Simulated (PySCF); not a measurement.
**Excited-state calculation, with input and output: C6H10OSi**

C6H10OSi, SMILES CCc1ccoc1[SiH3], computed with TDDFT PBE0/def2-SVPD, vertical, gas phase, core orbitals frozen in the response (PySCF 2.14.0).

The geometry comes from this level: GFN2-xTB.

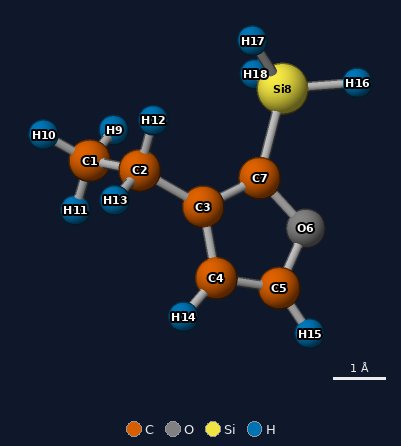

Fig. 1: The structure as given in the input (ball-and-stick view, seen at a tilt; atoms are numbered from 1 in the order of the input). Bond lengths as drawn: C–C 1.36 to 1.53 Å, C–H 1.07 to 1.09 Å, C–O 1.34 to 1.36 Å, C–Si 1.87 Å and H–Si 1.46 to 1.47 Å.

### The input
```
{"job": {"kind": "uv", "xc": "PBE0", "basis": "def2-SVPD", "nstates": 6, "ntriplets": 2}, "charge": 0, "multiplicity": 1}
C     -1.691551    -1.294175     0.669077
C     -1.018374    -0.917619    -0.651811
C     -0.263502     0.361813    -0.523209
C     -0.731690     1.658618    -0.851669
C      0.275321     2.515906    -0.530463
O      1.321984     1.849341    -0.029642
C      1.004095     0.527793    -0.019329
Si     2.283019    -0.649520     0.667960
H     -0.942930    -1.422654     1.447346
H     -2.246938    -2.222915     0.560007
H     -2.381176    -0.512093     0.979302
H     -0.333804    -1.715775    -0.946434
H     -1.779612    -0.810972    -1.427543
H     -1.683346     1.912594    -1.273569
H      0.362271     3.582015    -0.611453
H      3.605530    -0.061872     0.465884
H      2.170189    -1.929313    -0.035379
H      2.041754    -0.864853     2.099269
```

The first line tells a small driver script what to run in PySCF; the rest is the geometry in Å.

Launched with:
```bash
OMP_NUM_THREADS=1 python <driver script> task.json out
```

### Log
```
coarse grid: 15432 points
cycle   1  E = -598.4291410850  dE =  1.121e+00  |g| = 4.409e-01  |ddm| = 7.242e+00
cycle   2  E = -598.4131570180  dE =  1.598e-02  |g| = 5.366e-01  |ddm| = 1.649e+00
cycle   3  E = -598.4762888049  dE = -6.313e-02  |g| = 7.460e-02  |ddm| = 8.664e-01
cycle   4  E = -598.4771073648  dE = -8.186e-04  |g| = 3.653e-02  |ddm| = 1.780e-01
cycle   5  E = -598.4773812118  dE = -2.738e-04  |g| = 1.221e-02  |ddm| = 8.433e-02
cycle   6  E = -598.4774135685  dE = -3.236e-05  |g| = 4.804e-03  |ddm| = 3.548e-02
cycle   7  E = -598.4774192200  dE = -5.652e-06  |g| = 6.323e-04  |ddm| = 9.229e-03
final grid: 144104 points
cycle   8  E = -598.5636356075  dE = -2.862e-05  |g| = 1.032e-02  |ddm| = 1.724e-01
cycle   9  E = -598.5636016124  dE =  3.400e-05  |g| = 1.658e-02  |ddm| = 3.848e-02
cycle  10  E = -598.5636572725  dE = -5.566e-05  |g| = 2.519e-03  |ddm| = 2.666e-02
cycle  11  E = -598.5636588240  dE = -1.551e-06  |g| = 2.487e-04  |ddm| = 4.890e-03
cycle  12  E = -598.5636588351  dE = -1.112e-08  |g| = 1.250e-04  |ddm| = 8.295e-04
cycle  13  E = -598.5636588389  dE = -3.814e-09  |g| = 2.388e-05  |ddm| = 3.303e-04
cycle  14  E = -598.5636588391  dE = -1.446e-10  |g| = 8.484e-06  |ddm| = 8.736e-05
```

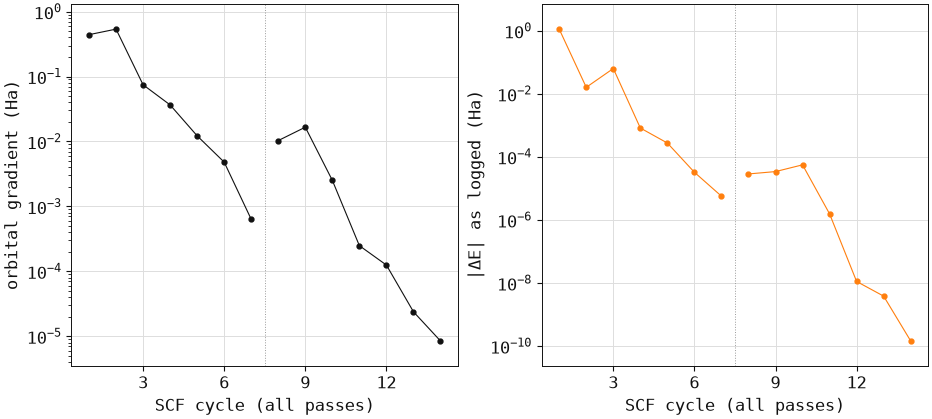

Fig. 2: Convergence of the self-consistent field: orbital gradient and size of the energy change against the SCF cycle. The dotted line marks the change from a coarse to the final integration grid. The first 7 cycles use a coarse grid, the final grid takes over at cycle 8, and the field converges after 14 cycles in all.

```
converged SCF energy = -598.5636588391

Static polarisability (au): isotropic 98.876, principal 74.786 105.865 115.976

Singlet excitations
state   eV       nm        f      main configurations
  1   5.7246    216.6   0.25879   H->L 0.95
  2   6.0370    205.4   0.01944   H->L+1 0.92
  3   6.2863    197.2   0.00187   H->L+2 0.47, H->L+3 0.33, H-1->L 0.12
  4   6.4932    190.9   0.00531   H-1->L 0.40, H->L+5 0.29, H->L+2 0.19
  5   6.5590    189.0   0.00842   H->L+3 0.58, H->L+2 0.25
  6   6.7822    182.8   0.00760   H->L+4 0.85, H->L+6 0.11

Triplet excitations (Tamm-Dancoff, eV): 3.7596 5.1644
```

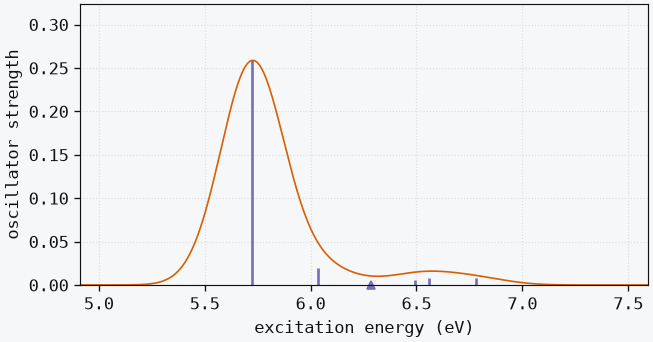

Fig. 3: Computed excitations as sticks (degenerate states added up, dark ones marked on the axis), with a Gaussian envelope of 0.35 eV full width at half maximum, scaled to the tallest. Of the 6 states the lowest lies at 5.72 eV (f = 0.259); the strongest line is at 5.72 eV, or 217 nm (f = 0.259).

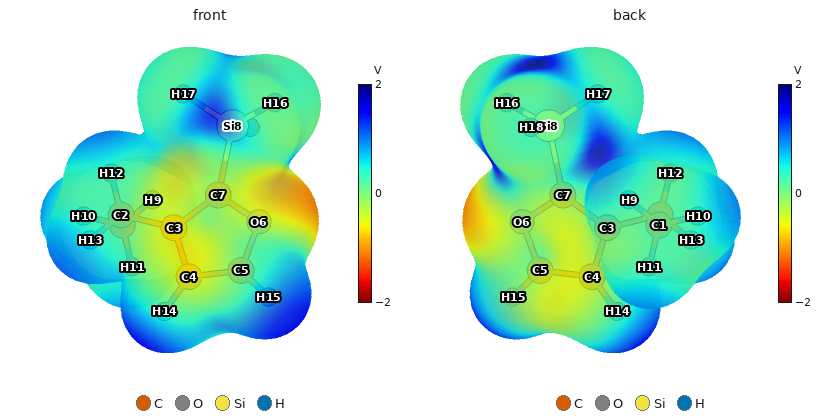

Fig. 4: The electrostatic potential painted on the density surface at 0.004 e/bohr³, seen at a tilt and from behind; red is negative and blue positive. A positive charge is drawn to the negative regions and a negative charge to the positive ones.

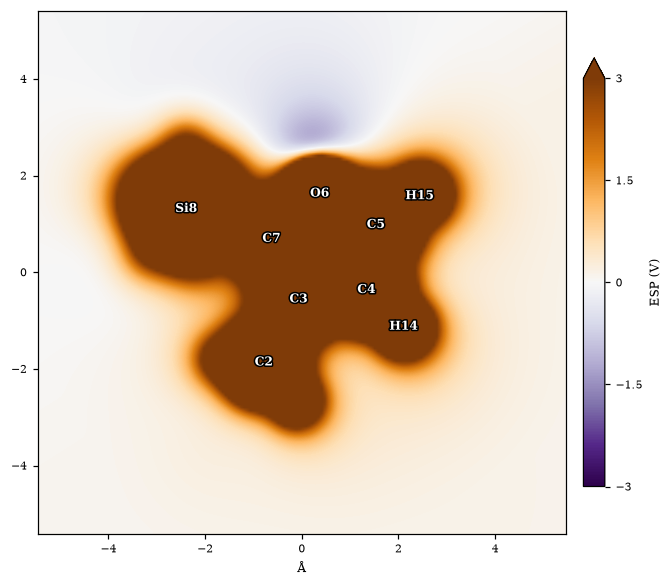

Fig. 5: Molecular electrostatic potential on the plane of atoms O6, C7 and Si8.

### Results in brief

| quantity | value |
| --- | --- |
| outcome | converged |
| total energy | −598.563659 hartree |
| HOMO | −6.52 eV |
| LUMO | −0.19 eV |
| dipole moment | 1.22 D |
| mean polarisability | 98.88 a.u. |
| lowest singlet excitation | 5.72 eV |
| hardware | 1 CPU thread, shared host |
| wall time | 32 s |
| peak memory | 0.97 GiB |

Hardware used: one thread of AMD EPYC 9B45. The machine was shared with other jobs.
